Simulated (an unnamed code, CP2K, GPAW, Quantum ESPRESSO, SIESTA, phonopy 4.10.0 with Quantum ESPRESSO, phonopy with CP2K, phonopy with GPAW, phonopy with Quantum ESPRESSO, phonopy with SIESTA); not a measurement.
# Ba3Si (Fm-3m): modes at Γ in several programs

Wanted: relaxed cell and Γ modes of Ba3Si (Fm-3m), from more than one program.

Calculated with Quantum ESPRESSO 7.5; DFT PBEsol, plane waves, GBRV ultrasoft pseudopotentials (first level).

The structure was built from a prototype and need not be the compound's stable phase.

## (1) The starting structure

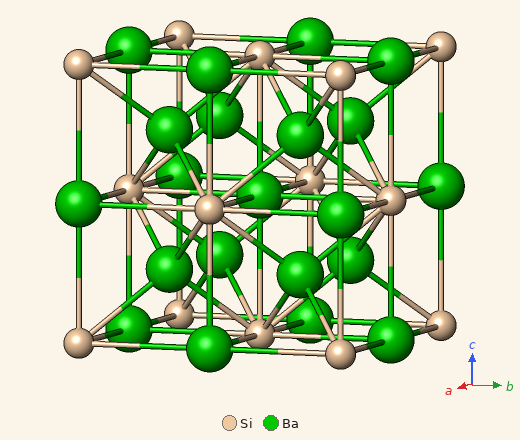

The cell as given, slightly off an axis (silicon light orange, barium green). This picture shows the conventional cell, with its axes. Some periodic images of atoms are drawn too.

## (2) A first look

A cheap run with smearing and empty bands tells whether the crystal has a gap, which sets the smearing width and the k meshes later on.

This step: DFT PBEsol, scalar-relativistic, plane waves, PAW; PAW set soft_1 (unnamed code).

Input file input.yaml:

```yaml
crystal:
  lattice:
    - [-4.60918141, 0.0, 4.60918141]
    - [0.0, 4.60918141, 4.60918141]
    - [-4.60918141, 4.60918141, 0.0]
  atoms:
    - { symbol: Si, position: [0.0, 0.0, 0.0] }
    - { symbol: Ba, position: [0.5, 0.5, 0.5] }
    - { symbol: Ba, position: [0.75, 0.75, 0.75] }
    - { symbol: Ba, position: [0.25, 0.25, 0.25] }
kpoints:
  mp_grid: { grid: [4, 4, 4] }
hamiltonian:
  xc: pbesol
  pseudopotentials: { kind: paw, paw: { folder: soft_1 }, xc_functional: pbe }
scf:
  occupations: { method: gaussian, width: 0.1 }
output:
  forces: true
  stress: true
  eigenvalues: true
```

Started as:

```sh
$ dft run input.yaml --threads 4 --pin off --max-ram 9216MiB --backend cpu --events-out ev --progress --plain --runs-dir out
```

Numbers of over 12 decimals in the logs are rounded to 6 here.

What it wrote:

```text
Engine: dft, aarch64-unknown-linux-gnu
Pseudopotentials: kind: paw
Pseudopotential: Si, paw, valence charge 4, recommended cutoff 420 eV (normal), soft_1/Si.paw
Pseudopotential: Ba, paw, valence charge 10, recommended cutoff 420 eV (normal), soft_1/Ba.paw
Functional definition: PBEsol
  exchange = pbesol_x
  correlation = pbesol_c
Crystal: 4 atoms, lattice volume = 195.840 Å³
Basis set: ecut = 420 eV, 3839 PW (Γ), exchange–correlation on 90×90×90 points (8 copies of the dense FFT grid, shifted against one another)
Bands: 21, of which v1, the nominal top of the filled ones, is band 17 counted from 1 (16 counted from 0)
Symmetry: 48 space group operations
Space group: Fm-3m (ITA 225), of the structure as read, at distance tolerance 5.8e-5 Å
k-points: 8 of 64
Non-local potential: Si, projectors of the file, l = 0: 2, l = 1: 2, l = 2: 1
Non-local potential: Ba, projectors of the file, l = 0: 3, l = 1: 2, l = 2: 2, l = 3: 2
[...]
E_smearing   = -0.022420  (= −TS)
  E_closure    = -0.000000  (closes the sum)
  Σ components = -18208.831574   (vs F -18208.831574, Δ=0.00e0)
--- Forces (eV/Å), atoms counted from 1 ---
  atom   1  Si     0.00000000     0.00000000    -0.00000000
  atom   2  Ba    -0.00000000    -0.00000000    -0.00000000
  atom   3  Ba     0.00000000    -0.00000000     0.00000000
  atom   4  Ba     0.00000000     0.00000000     0.00000000
  max |Σ_I F_I| component: 2.78e-17 eV/Å
--- Stress (GPa, compression-positive) ---
       -3.238425       0.000000       0.000000
       -0.000000      -3.238425      -0.000000
        0.000000      -0.000000      -3.238425
  P = ⅓ Tr σ = -3.2384 GPa (-32.384 kbar)
--- Band table (eV; the first three rows and the last of 8) ---
  k-point 0: bands = [... 13 lower, 5.0908, 5.2576, 5.2576, 5.2576, 5.8183, 5.8183, 7.2531, 7.2531]
  k-point 1: bands = [... 13 lower, 4.4209, 5.1382, 5.1382, 6.4207, 6.4207, 6.6199, 6.7203, 7.1276]
  k-point 2: bands = [... 13 lower, 4.3300, 5.1379, 5.1379, 6.5841, 6.8402, 6.8402, 7.0474, 7.3738]
  k-point 7: bands = [... 13 lower, 4.8223, 4.8223, 5.4063, 5.8863, 6.6793, 6.6793, 7.0820, 7.2105]
[key lines of the parts left out:]
SCF converged after 7 iterations
Free energy (F): -18208.831574 eV
Fermi energy:    6.302157 eV
```

Elapsed: 0.78 s, on 4 threads of Arm Neoverse V2, shared host; peak memory 0.46 GiB.

Numbers from this step:

```yaml
pressure: -3.238 GPa
volume_per_atom: 48.96 Å³
gap_on_the_k_mesh: 0 eV
```

No gap opens on this mesh, so smearing is kept; the start stands at -3.2 GPa.

## (3) The level's own cell, Quantum ESPRESSO PBEsol

A level has its own equilibrium cell, which is sought here; levels that aren't relaxed below take the first one's cell. Plane waves with GBRV ultrasoft potentials: the basis doesn't move with the atoms and converges with the cutoff.

This step: DFT PBEsol, plane waves, GBRV ultrasoft pseudopotentials (Quantum ESPRESSO 7.5).

Input file relax.py:

```python
import os
import numpy as np
from ase.io import read, write
from ase.calculators.espresso import Espresso, EspressoProfile
from ase.constraints import FixSymmetry
from ase.optimize import BFGS
from ase.filters import FrechetCellFilter

def calculator(label):
    return Espresso(profile=EspressoProfile(command='mpirun -n 4 pw.x -nk 4', pseudo_dir=os.path.abspath('pseudo')), directory=label,
                    pseudopotentials={'Si': 'Si.upf', 'Ba': 'Ba.upf'}, kpts=(8, 8, 8),
                    input_data=dict(ecutwfc=54.0, ecutrho=324.0, occupations='smearing', smearing='fd', degauss=0.00735, conv_thr=1e-10,
                                    mixing_beta=0.7, electron_maxstep=200, tprnfor=True, tstress=True, disk_io='none'))

atoms = read('POSCAR')
atoms.set_constraint(FixSymmetry(atoms, symprec=1e-3))
atoms.calc = calculator('relax')
opt = BFGS(FrechetCellFilter(atoms), trajectory='relax.traj')
if not opt.run(fmax=0.002, steps=80):
    raise RuntimeError('relaxation not converged')
print('cell', atoms.cell.cellpar().round(4), 'volume per atom', round(atoms.get_volume() / len(atoms), 4))
```

Input file POSCAR:

```
Si Ba
 1.0000000000000000
    -4.6091814099999997    0.0000000000000000    4.6091814099999997
     0.0000000000000000    4.6091814099999997    4.6091814099999997
    -4.6091814099999997    4.6091814099999997    0.0000000000000000
 Si  Ba 
   1   3
Direct
 -0.0000000000000000  0.0000000000000000 -0.0000000000000000
  0.5000000000000000  0.5000000000000000  0.5000000000000000
  0.7500000000000000  0.7500000000000000  0.7500000000000000
  0.2500000000000000  0.2500000000000000  0.2500000000000000
```

Started as:

```sh
$ python relax.py
```

What it wrote:

```text
[clock times left out]
Step          Energy          fmax
BFGS:    0    -2993.444775        0.997147
BFGS:    1    -2993.486738        0.974543
BFGS:    2    -2993.963940        0.611221
BFGS:    3    -2994.202976        0.175119
BFGS:    4    -2994.218680        0.043121
BFGS:    5    -2994.219812        0.003328
BFGS:    6    -2994.219803        0.000063
cell [ 5.7815  5.7815  5.7815 60.     60.     60.    ] volume per atom 34.1627
```

Relaxation path:

```csv
step,energy less that of the first step (eV),volume (Å³)
1,0.0000,195.84
2,-0.0420,193.76
3,-0.5192,166.77
4,-0.7582,143.54
5,-0.7739,135.15
6,-0.7750,136.77
7,-0.7750,136.65
```

| conventional cell, symmetrised | before | after | change |
| --- | --- | --- | --- |
| a (Å) | 9.218 | 8.176 | -11.3 % |
| b (Å) | 9.218 | 8.176 | -11.3 % |
| c (Å) | 9.218 | 8.176 | -11.3 % |
| volume (Å³/atom) | 48.96 | 34.16 | -30.2 % |

Final coordinates:

```cif
data_structure
_symmetry_space_group_name_H-M 'P 1'
_symmetry_Int_Tables_number 1
_cell_length_a 5.7815
_cell_length_b 5.7815
_cell_length_c 5.7815
_cell_angle_alpha 60.000
_cell_angle_beta 60.000
_cell_angle_gamma 60.000
_cell_volume 136.65
loop_
_atom_site_label
_atom_site_type_symbol
_atom_site_fract_x
_atom_site_fract_y
_atom_site_fract_z
_atom_site_occupancy
Si1 Si 0.00000 0.00000 0.00000 1
Ba2 Ba 0.50000 0.50000 0.50000 1
Ba3 Ba 0.75000 0.75000 0.75000 1
Ba4 Ba 0.25000 0.25000 0.25000 1
```

Worked out from the results:

```yaml
volume_per_atom: 34.16 Å³
```

The cutoff is raised for this step, since the stress converges more slowly than the forces and a low one would shrink the cell.

## (4) Forces on displaced atoms, Quantum ESPRESSO PBEsol (own cell)

At the zone centre all cells move alike, so single atoms of the unit cell are moved, by 0.01 Å along the few directions that symmetry leaves unlike.

Input file forces.py:

```python
import os
import numpy as np
from ase.io import read, write
from ase.calculators.espresso import Espresso, EspressoProfile
from glob import glob

def calculator(label):
    return Espresso(profile=EspressoProfile(command='mpirun -n 4 pw.x -nk 4', pseudo_dir=os.path.abspath('pseudo')), directory=label,
                    pseudopotentials={'Si': 'Si.upf', 'Ba': 'Ba.upf'}, kpts=(8, 8, 8),
                    input_data=dict(ecutwfc=40.0, ecutrho=240.0, occupations='smearing', smearing='fd', degauss=0.00735, conv_thr=1e-10,
                                    mixing_beta=0.7, electron_maxstep=200, tprnfor=True, tstress=False, disk_io='none'))

forces = []
for name in sorted(glob('POSCAR-*')):
    atoms = read(name, format='vasp')
    atoms.calc = calculator(name.replace('POSCAR', 'disp'))
    forces.append(atoms.get_forces())
    print(name, 'energy', round(atoms.get_potential_energy(), 6), 'eV  largest force', round(float(abs(forces[-1]).max()), 5), 'eV/A', flush=True)
np.save('forces.npy', np.array(forces))
```

Input file POSCAR:

```
Si Ba
 1.0000000000000000
    -4.0881561999999985    0.0000000000000000    4.0881561999999985
     0.0000000000000000    4.0881562000000002    4.0881561999999985
    -4.0881561999999985    4.0881562000000002    0.0000000000000000
 Si  Ba 
   1   3
Direct
 -0.0000000000000000  0.0000000000000000 -0.0000000000000000
  0.5000000000000000  0.5000000000000000  0.5000000000000000
  0.7500000000000000  0.7500000000000000  0.7500000000000000
  0.2500000000000000  0.2500000000000000  0.2500000000000000
```

Input file displace.py:

```python
import phonopy
from phonopy.interface.calculator import read_crystal_structure, write_supercells_with_displacements

cell, info = read_crystal_structure('POSCAR', interface_mode='vasp')
ph = phonopy.Phonopy(cell, supercell_matrix=[1, 1, 1], primitive_matrix='P')
ph.generate_displacements(distance=0.01)
write_supercells_with_displacements('vasp', ph.supercell, ph.supercells_with_displacements)
ph.save('phonopy_disp.yaml')
print(len(ph.supercells_with_displacements), 'displaced supercells of', len(ph.supercell), 'atoms')
```

Started as:

```sh
$ python displace.py
$ python forces.py
```

What it wrote:

```text
POSCAR-001 energy -2994.209316 eV  largest force 0.00995 eV/A
POSCAR-002 energy -2994.209345 eV  largest force 0.00582 eV/A
POSCAR-003 energy -2994.209265 eV  largest force 0.01722 eV/A
```

The largest force components lie between 0.0058 and 0.017 eV/Å. The forces are taken at 40 Ry, well under the cutoff of the relaxation, so they carry a larger basis error.

## (5) From forces to phonons, Quantum ESPRESSO PBEsol (own cell)

Forces over shifts give the constants, symmetry fills in the rest, and the drift of the forces is removed so that the acoustic modes vanish at Γ.

Input file phonons.py:

```python
import numpy as np
import phonopy

ph = phonopy.load('phonopy_disp.yaml', produce_fc=False, is_nac=False)
f = np.load('forces.npy')
ph.forces = f - f.mean(axis=1, keepdims=True)
ph.produce_force_constants()
ph.symmetrize_force_constants()
ph.run_qpoints([[0, 0, 0]])
print('THz', np.round(ph.qpoints.frequencies[0], 3))
ph.set_irreps([0, 0, 0], degeneracy_tolerance=0.05)
ph.show_irreps()
```

Started as:

```sh
$ python phonons.py
```

What it wrote:

```text
THz [0.    0.    0.    1.261 1.261 1.261 2.426 2.426 2.426 3.86  3.86  3.86 ]

-------------------------------
  Irreducible representations
-------------------------------
q-point: [0. 0. 0.]
Point group: m-3m
Point group at q-point: m-3m

Original rotation matrices:

     1         2         3         4         5         6
 --------  --------  --------  --------  --------  --------
  1  0  0  -1  0  0   1  1  1  -1 -1 -1   0  1  0   0 -1  0
  0  1  0   0 -1  0   0  0 -1   0  0  1   1  0  0  -1  0  0
  0  0  1   0  0 -1  -1  0  0   1  0  0  -1 -1 -1   1  1  1

     7         8         9        10        11        12
 --------  --------  --------  --------  --------  --------
  0  0 -1   0  0  1   0  0  1   0  0 -1  -1  0  0   1  0  0
  1  1  1  -1 -1 -1  -1 -1 -1   1  1  1   0 -1  0   0  1  0
  0 -1  0   0  1  0   1  0  0  -1  0  0   1  1  1  -1 -1 -1

    13        14        15        16        17        18
 --------  --------  --------  --------  --------  --------
 -1 -1 -1   1  1  1   0 -1  0   0  1  0   0  0  1   0  0 -1
  0  0  1   0  0 -1  -1  0  0   1  0  0   0  1  0   0 -1  0
  0  1  0   0 -1  0   0  0 -1   0  0  1  -1 -1 -1   1  1  1

    19        20        21        22        23        24
 --------  --------  --------  --------  --------  --------
 -1  0  0   1  0  0  -1 -1 -1   1  1  1   0 -1  0   0  1  0
  0  0 -1   0  0  1   1  0  0  -1  0  0   1  1  1  -1 -1 -1
  0 -1  0   0  1  0   0  0  1   0  0 -1  -1  0  0   1  0  0

    25        26        27        28        29        30
 --------  --------  --------  --------  --------  --------
  1  0  0  -1  0  0   1  1  1  -1 -1 -1   0  1  0   0 -1  0
 -1 -1 -1   1  1  1   0 -1  0   0  1  0   0  0  1   0  0 -1
  0  1  0   0 -1  0   0  0 -1   0  0  1   1  0  0  -1  0  0

    31        32        33        34        35        36
 --------  --------  --------  --------  --------  --------
  0  0 -1   0  0  1  -1 -1 -1   1  1  1   0 -1  0   0  1  0
[...]
37        38        39        40        41        42
 --------  --------  --------  --------  --------  --------
[...]
43        44        45        46        47        48
 --------  --------  --------  --------  --------  --------
[...]
Transformation matrix:

-0.500  0.000 -0.500
 0.000  0.500  0.500
 0.500  0.500  0.000

Rotation matrices after transformation matrix:

     E         i        C4        S4       C4^2       sgh
 --------  --------  --------  --------  --------  --------
[...]
C4        S4       C4^2       sgh       C2        sgd
 --------  --------  --------  --------  --------  --------
[...]
C4^2       sgh       C2        sgd       C3        S6
 --------  --------  --------  --------  --------  --------
[...]
C2        sgd       C3        S6        C4        S4
 --------  --------  --------  --------  --------  --------
[...]
C3        S6        C2        sgd       C3        S6
 --------  --------  --------  --------  --------  --------
[...]
C4        S4        C3        S6        C4        S4
 --------  --------  --------  --------  --------  --------
[...]
0  1  0   0 -1  0   0  0  1   0  0 -1   0  0  1   0  0 -1
  1  0  0  -1  0  0   1  0  0  -1  0  0   0 -1  0   0  1  0

    C3        S6        C2        sgd       C3        S6
 --------  --------  --------  --------  --------  --------
  0 -1  0   0  1  0  -1  0  0   1  0  0   0 -1  0   0  1  0
  0  0  1   0  0 -1   0  0  1   0  0 -1   0  0 -1   0  0  1
 -1  0  0   1  0  0   0  1  0   0 -1  0   1  0  0  -1  0  0

    C2        sgd       C3        S6        C4        S4
 --------  --------  --------  --------  --------  --------
 -1  0  0   1  0  0   0  1  0   0 -1  0   1  0  0  -1  0  0
  0  0 -1   0  0  1   0  0 -1   0  0  1   0  0 -1   0  0  1
  0 -1  0   0  1  0  -1  0  0   1  0  0   0  1  0   0 -1  0

Character table:

  1 (  -0.000): T1u
    ( 3,   0.0) ( 3, 180.0) ( 1,   0.0) ( 1, 180.0) ( 1, 180.0) ( 1,   0.0)
    ( 1,   0.0) ( 1, 180.0) ( 1, 180.0) ( 1,   0.0) ( 1, 180.0) ( 1,   0.0)
    ( 1, 180.0) ( 1,   0.0) ( 1, 180.0) ( 1,   0.0) ( 0,   0.0) ( 0,   0.0)
    ( 1, 180.0) ( 1,   0.0) ( 0,   0.0) ( 0,   0.0) ( 1,   0.0) ( 1, 180.0)
    ( 0,   0.0) ( 0,   0.0) ( 1, 180.0) ( 1,   0.0) ( 0,   0.0) ( 0,   0.0)
    ( 1,   0.0) ( 1, 180.0) ( 0,   0.0) ( 0,   0.0) ( 1,   0.0) ( 1, 180.0)
    ( 0,   0.0) ( 0,   0.0) ( 1, 180.0) ( 1,   0.0) ( 0,   0.0) ( 0,   0.0)
    ( 1, 180.0) ( 1,   0.0) ( 0,   0.0) ( 0,   0.0) ( 1,   0.0) ( 1, 180.0)

  4 (   1.261): T1u
    ( 3,   0.0) ( 3, 180.0) ( 1,   0.0) ( 1, 180.0) ( 1, 180.0) ( 1,   0.0)
    ( 1,   0.0) ( 1, 180.0) ( 1, 180.0) ( 1,   0.0) ( 1, 180.0) ( 1,   0.0)
    ( 1, 180.0) ( 1,   0.0) ( 1, 180.0) ( 1,   0.0) ( 0,   0.0) ( 0,   0.0)
    ( 1, 180.0) ( 1,   0.0) ( 0,   0.0) ( 0,   0.0) ( 1,   0.0) ( 1, 180.0)
    ( 0,   0.0) ( 0,   0.0) ( 1, 180.0) ( 1,   0.0) ( 0,   0.0) ( 0,   0.0)
    ( 1,   0.0) ( 1, 180.0) ( 0,   0.0) ( 0,   0.0) ( 1,   0.0) ( 1, 180.0)
    ( 0,   0.0) ( 0,   0.0) ( 1, 180.0) ( 1,   0.0) ( 0,   0.0) ( 0,   0.0)
    ( 1, 180.0) ( 1,   0.0) ( 0,   0.0) ( 0,   0.0) ( 1,   0.0) ( 1, 180.0)

  7 (   2.426): T2g
[...]
10 (   3.860): T1u
    ( 3,   0.0) ( 3, 180.0) ( 1,   0.0) ( 1, 180.0) ( 1, 180.0) ( 1,   0.0)
    ( 1,   0.0) ( 1, 180.0) ( 1, 180.0) ( 1,   0.0) ( 1, 180.0) ( 1,   0.0)
    ( 1, 180.0) ( 1,   0.0) ( 1, 180.0) ( 1,   0.0) ( 0,   0.0) ( 0,   0.0)
    ( 1, 180.0) ( 1,   0.0) ( 0,   0.0) ( 0,   0.0) ( 1,   0.0) ( 1, 180.0)
    ( 0,   0.0) ( 0,   0.0) ( 1, 180.0) ( 1,   0.0) ( 0,   0.0) ( 0,   0.0)
    ( 1,   0.0) ( 1, 180.0) ( 0,   0.0) ( 0,   0.0) ( 1,   0.0) ( 1, 180.0)
    ( 0,   0.0) ( 0,   0.0) ( 1, 180.0) ( 1,   0.0) ( 0,   0.0) ( 0,   0.0)
    ( 1, 180.0) ( 1,   0.0) ( 0,   0.0) ( 0,   0.0) ( 1,   0.0) ( 1, 180.0)
```

Worked out from the results:

```yaml
highest_optical_zone_centre_mode_no_lo_to_term: 128.8 cm⁻¹
lowest_optical_zone_centre_mode: 42.06 cm⁻¹
```

No LO-TO term; unit eigenvectors of the mass-weighted matrix. The modes at Γ (shares of kinetic energy by element, %):

```
mode  frequency (cm⁻¹)  symmetry  Si %  Ba %
   1               0.0       T1u     6    94
   2               0.0       T1u     6    94
   3               0.0       T1u     6    94
   4              42.1       T1u    13    87
   5              42.1       T1u    13    87
   6              42.1       T1u    13    87
   7              80.9       T2g     0   100
   8              80.9       T2g     0   100
   9              80.9       T2g     0   100
  10             128.8       T1u    81    19
  11             128.8       T1u    81    19
  12             128.8       T1u    81    19
```

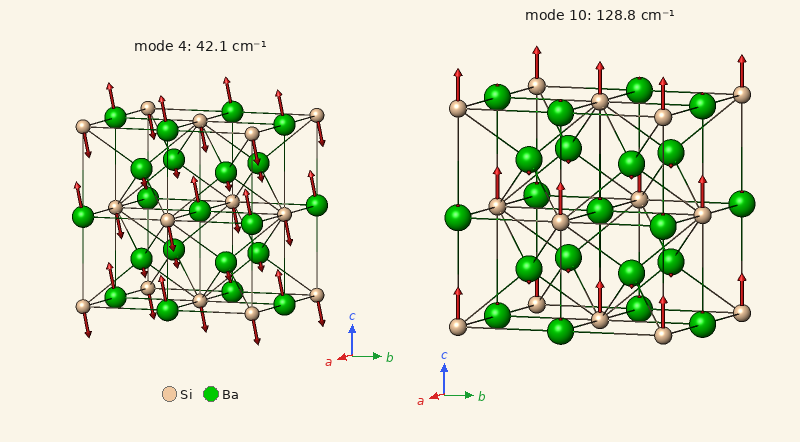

Displacement patterns of modes 4 and 10 at Γ; arrows are exaggerated. Some periodic images of atoms are drawn too.

The lowest optical mode at Γ lies at 42 cm⁻¹.

## (6) Displaced cells, GPAW LDA

Plane waves don't move with the atoms and converge with the cutoff; the PAW setups add fixed atomic parts.

This step: DFT LDA, scalar-relativistic, plane waves, GPAW PAW setups (GPAW 26.7.0).

Input file forces.py:

```python
import os
import numpy as np
from ase.io import read, write
from gpaw import GPAW, PW, FermiDirac
from glob import glob
from ase.parallel import parprint, world

def calculator(label):
    return GPAW(mode=PW(500), xc='LDA', kpts={'size': (10, 10, 10), 'gamma': True}, occupations=FermiDirac(0.1),
                convergence={'forces': 1e-4, 'density': 1e-7}, maxiter=200, txt=label + '.txt')

forces = []
for name in sorted(glob('POSCAR-*')):
    atoms = read(name, format='vasp')
    atoms.calc = calculator(name.replace('POSCAR', 'disp'))
    forces.append(atoms.get_forces())
    parprint(name, 'energy', round(atoms.get_potential_energy(), 6), 'eV  largest force', round(float(abs(forces[-1]).max()), 5), 'eV/A', flush=True)
if world.rank == 0:
    np.save('forces.npy', np.array(forces))
```

POSCAR is that of step 4.

displace.py is that of step 4.

Started as:

```sh
$ python displace.py
$ mpirun -n 4 gpaw python forces.py
```

What it wrote:

```text
POSCAR-001 energy -12.589568 eV  largest force 0.00904 eV/A
POSCAR-002 energy -12.588397 eV  largest force 0.00729 eV/A
POSCAR-003 energy -12.588797 eV  largest force 0.01658 eV/A
```

Worked out from the results:

- net force left over, by displaced cell: 0, 0, 0 eV/Å

The largest force components lie between 0.0073 and 0.017 eV/Å.

(Part 1 of 3 ends here.)

[Host names and launcher messages were left out of these logs when they were recorded.]

[Logs are printed without paths, hosts, clocks, repeated set-up lines and the standing remarks that a program may print on its own settings, such as how far it seeks lower states.]

[Hosts, paths, dates, database ids (printed as entryN), source tags and the programs' standing remarks are cut or masked in the printed files.]
